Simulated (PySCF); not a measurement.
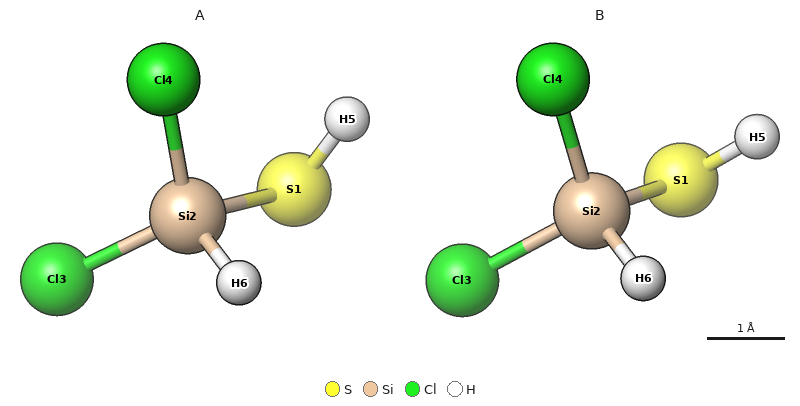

Two geometries of SiH2SCl2, drawn at one scale. One is the start of a relaxation, the other its converged end. Style: ball-and-stick. Shown from a free direction.

The calculation used PBE0-D3(BJ)/def2-SVP geometry optimisation, gas phase (PySCF 2.14.0, density-fitted response routines). 

> Which geometry has the lower energy?

Structure B is the relaxed one. The start comes from GFN2-xTB. Its atoms were then displaced at random by about 0.03 Å. After 9 geometry steps the energy has fallen by 15.0 kJ/mol. The largest move after the best rigid fit is that of H5, 0.27 Å. By element the largest moves are H 0.27 Å, S 0.21 Å, Cl 0.14 Å, Si 0.09 Å. Some distances before and after: S1–Si2 2.243 → 2.123 Å, Si2–H6 1.449 → 1.481 Å, S1–H5 1.325 → 1.353 Å, Si2–Cl4 2.035 → 2.055 Å. Bond angles that change, for instance: S1–Si2–H6 107.5° → 113.4°, S1–Si2–Cl4 108.1° → 111.6°, Cl3–Si2–Cl4 112.8° → 109.5°. Among other motions, groups turn about S1–Si2 by about 20°. The run took 22 s on 1 thread of Arm Neoverse V1, with other jobs on the host.
